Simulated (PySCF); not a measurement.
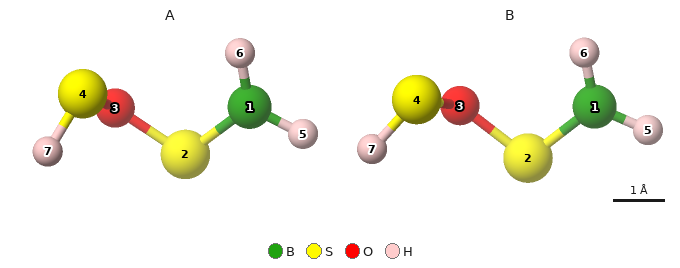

Two geometries of BH₃S₂O, drawn at one scale. One is the start of a relaxation, the other its converged end. The picture is a ball-and-stick view, seen at a tilt.

Level of theory: PySCF 2.14.0, RKS PBE0-D4/def2-TZVP, density fitting. 

> Which of the two is the end point?

Structure A is the relaxed one. After 18 geometry steps the energy has fallen by 0.074 eV. The atom that moves furthest after the best rigid fit is H7 (0.39 Å). Largest moves by element: H 0.39 Å, O 0.26 Å, S 0.21 Å, B 0.12 Å. Some distances before and after: S2–O3 1.720 → 1.680 Å, B1–H5 1.165 → 1.194 Å, B1–H6 1.164 → 1.190 Å, O3–S4 1.644 → 1.659 Å. Among the angles between lasting bonds that change: S2–O3–S4 122.6° → 118.4°, B1–S2–O3 102.6° → 106.8°, S2–B1–H5 115.8° → 113.1°. Groups turn about S2–O3 by about 20°. Cost: 2 min on 2 threads of Intel Xeon 6975P-C, on a shared host.
